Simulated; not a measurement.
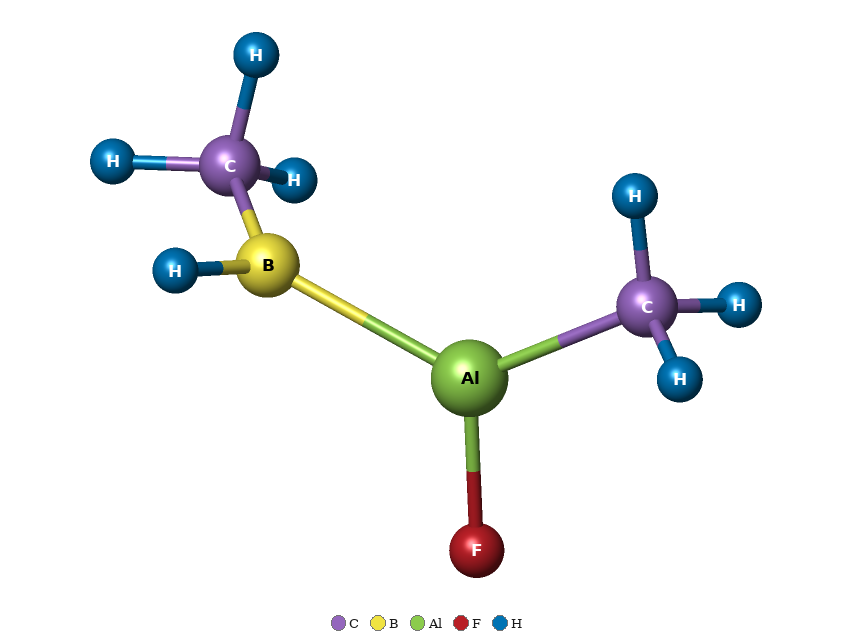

Harmonic vibrations computed with RKS PBE0-D4/def2-TZVP at a stationary point of the same level.

### How many imaginary frequencies does it have?

A minimum: no imaginary frequency, and the lowest mode lies at 31 cm⁻¹.

### How many vibrational modes are there, and where do they lie?

30 modes: 31, 43, 100, 116, 160, 194, 282, 460, 540, 615, 637, 684, 765, 826, 833, 1032, 1118, 1216, 1296, 1411, 1436, 1440, 1471, 2540, 2974, 3033, 3080, 3109, 3125, 3133 cm⁻¹.

The PBE0-D4/def2-TZVP vibrational analysis behind this (12 atoms in its input) took 2.5 min on 4 threads of AMD EPYC 7R43. The host was shared, and the program was a development build.
